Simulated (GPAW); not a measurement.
# How bonding lowers the inner potential of Be

Be (space group P6₃/mmc, No. 194), with a = 2.273 Å and c = 3.577 Å. An unrelaxed 10.7 Å thick slab with its faces normal to [001] was run with PBE in GPAW. The curves are averages over planes parallel to the faces: above, the electron density less that of free spherical atoms; below, what this does to the electrostatic potential. Grey lines mark the atomic planes; the vacuum lies on both sides.

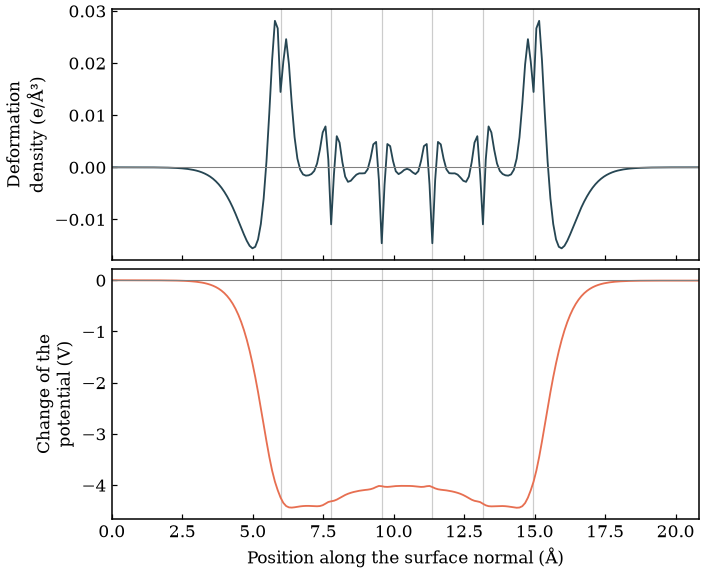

Averaged over the slab the potential changes by −4.18 V. Superposed free atoms alone have a mean inner potential of 17.71 V, so the slab comes to 13.53 V. The inner potential measures how far the electron clouds reach out, and bonding draws them in.

Unless a measurement is named, the values are calculated.

Run times and hardware (GPAW, PBE, Be, cutoff 450 eV), all on 8 MPI ranks of Arm Neoverse V2, shared host:

| run | atoms | k-mesh | wall time |
| --- | --- | --- | --- |
| SCF and density | 2 | 12×12×7 | 3.2 s |
| slab of the crystal | – | 7×4×1 | 6.1 s |
